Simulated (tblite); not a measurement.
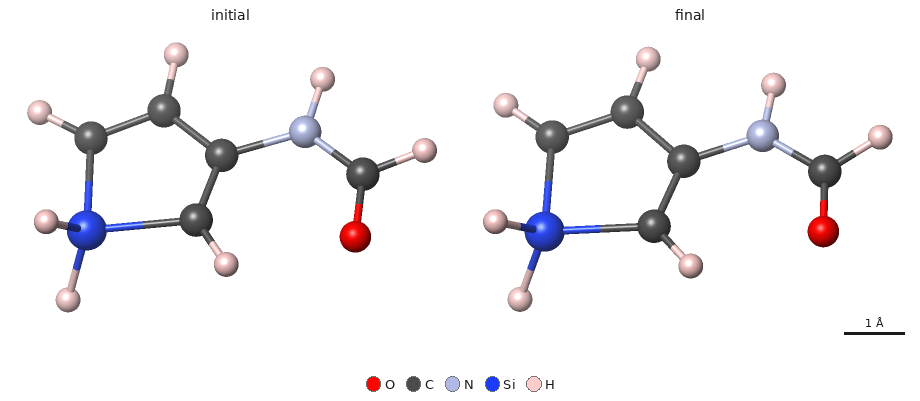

The structure of C5H7NOSi before (left) and after (right) a relaxation, at one scale.

The picture is a ball-and-stick view, seen at a tilt.

Computed with GFN2-xTB geometry optimisation, gas phase in tblite. 

Summarise the run.

Answer. An H atom moves most after the best rigid fit: 0.29 Å. By element the largest moves are H 0.29 Å, O 0.16 Å, C 0.13 Å, N 0.08 Å, Si 0.05 Å. Among the contacts that change: C–N 1.463 → 1.398 Å, C–C 1.406 → 1.465 Å, H–N 1.062 → 1.011 Å, C–O 1.253 → 1.203 Å. Among the angles between lasting bonds that change: C–C–H 132.3° → 121.9°, Si–C–H 119.1° → 128.9°, O–C–H 113.8° → 122.3°. Over 33 geometry steps the energy falls by 59.2 kJ/mol. The run took 0.37 s on 1 thread of Arm Neoverse N1 (shared host).
